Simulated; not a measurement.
# Neighbours in CsSnI₃, shell by shell

CsSnI₃ (space group R3̄c, No. 167); a = 8.710 Å and c = 20.768 Å. The picture shows the structure after relaxing cell and atoms with PBEsol.

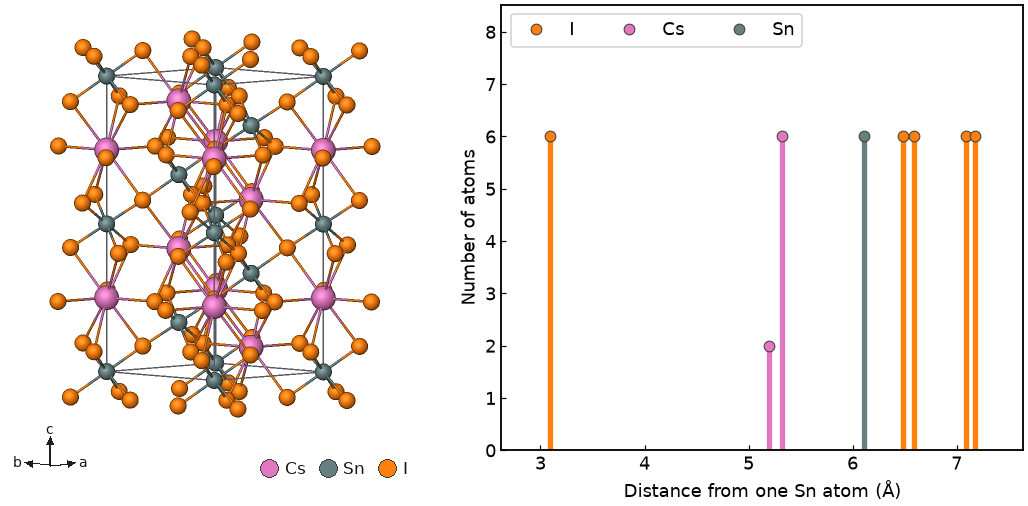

Counting outward from one Sn, the atoms come in shells: 6 I at 3.09 Å, 2 Cs at 5.19 Å, 6 Cs at 5.32 Å and 6 Sn at 6.10 Å. These are the distances at which a pair distribution function of the crystal peaks. The nearest other Sn atoms lie 6.10 Å away, 1.98 times as far as the first shell.

| distance (Å) | element | atoms |
| --- | --- | --- |
| 3.088 | I | 6 |
| 5.192 | Cs | 2 |
| 5.318 | Cs | 6 |
| 6.105 | Sn | 6 |
| 6.486 | I | 6 |
| 6.587 | I | 6 |
| 7.087 | I | 6 |
| 7.180 | I | 6 |

This arrangement was built for the calculation; it isn't taken from a measured crystal.

Measured cost: 56 s on 8 threads of Arm Neoverse V2, shared host (cell relaxation, PBEsol, CsSnI3, 10 atoms, k-mesh 6×6×6, cutoff 420 eV).
